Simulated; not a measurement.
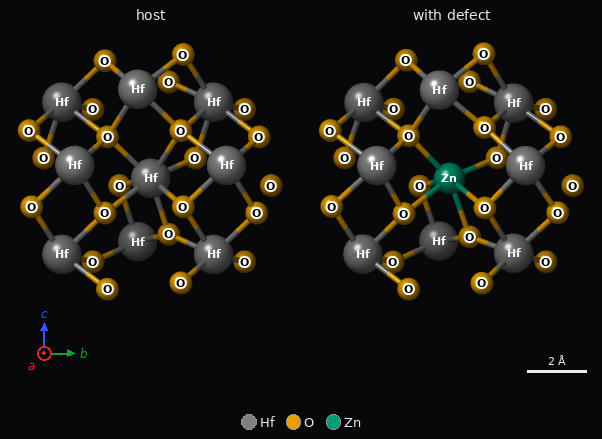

Left: perfect HfO2. Right: the same region with one point defect, after relaxing the atoms in a supercell of 96 sites. Style: ball-and-stick. Shown: the atoms within 4.6 Å of one point, in a slice 5.0 Å thick across the line of sight, along the a axis.

These are results of DFT, HSE06, PAW, plane waves, not measurements. (plane-wave cutoff 420 eV; k-point mesh 1 × 1 × 1; mesh shifted by (0.25, 0.25, 0.25); no spin polarisation) Fermi-Dirac smearing of 0.01 eV. A uniform background neutralises the charged cell. The axes drawn are those of the host's conventional cell.

Q: What kind of defect was made?

A: A hafnium atom is replaced by zinc.

The charge state of the cell is −2.

Q: How does the lattice respond?

A: In the host the Hf atom has 7 O at 2.04 to 2.24 Å; the Zn atom ends with 6 O at 1.99 to 2.36 Å. Of the host's atoms, an oxygen atom moves furthest from its site, by 0.17 Å. The Zn atom itself moves 0.14 Å from where it was put.

Limits of the set-up: the cell is charged, on a uniform background, and energies carry no finite-size correction.

Timing: the HSE06 relaxation behind this (96 atoms in its input) took 2.3 min of wall time on one NVIDIA GB300 GPU, with 8 threads of Arm Neoverse V2. The command was `dft run in.yaml --threads 8 --pin off --max-ram 118750MiB --runs-dir r --events-out ev --progress --plain --backend cuda --devices 0,`. The machine was shared, so the time is rough. The program was a development build.
